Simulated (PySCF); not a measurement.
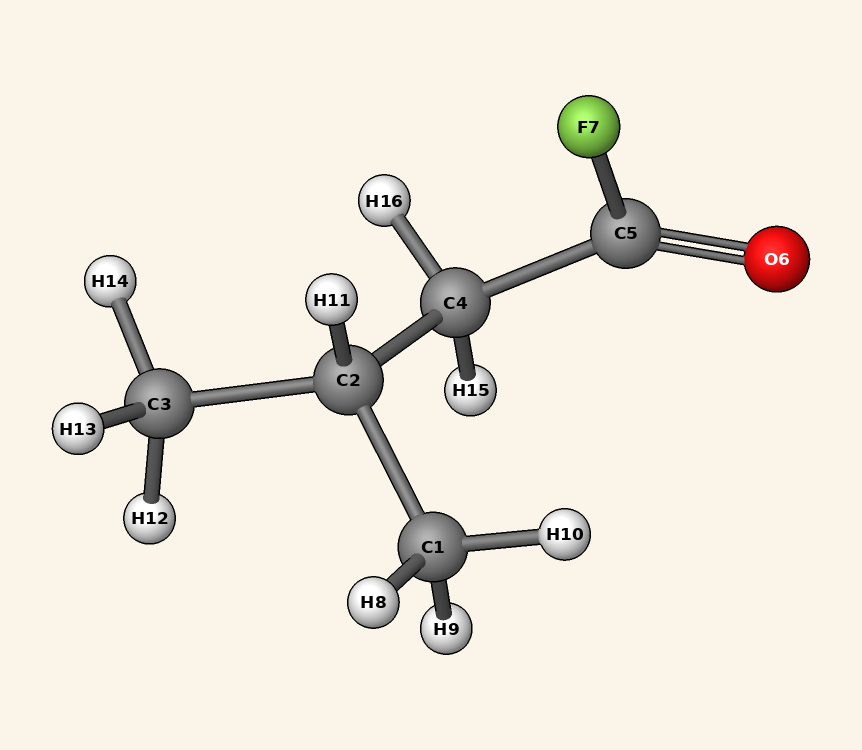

The questions are on isotropic NMR shieldings of the H atoms. Geometry: a distorted geometry made from a computed GFN2-xTB structure, not a minimum. Properties computed with GIAO PBE0/pcSseg-1 NMR shielding, non-relativistic, gas phase (PySCF 2.14.0).

List the isotropic NMR shieldings of the H atoms.

```
atom  σ (ppm)
  H8    29.78
  H9    30.77
 H10    29.45
 H11    28.52
 H12    28.65
 H13    28.95
 H14    28.31
 H15    28.98
 H16    29.06
```

Timing: the PBE0/pcSseg-1 NMR shielding run behind this (16 atoms in its input) took 23 s of wall time on one thread of Arm Neoverse V2, with a peak memory of 0.75 GiB. The host was shared with other jobs.
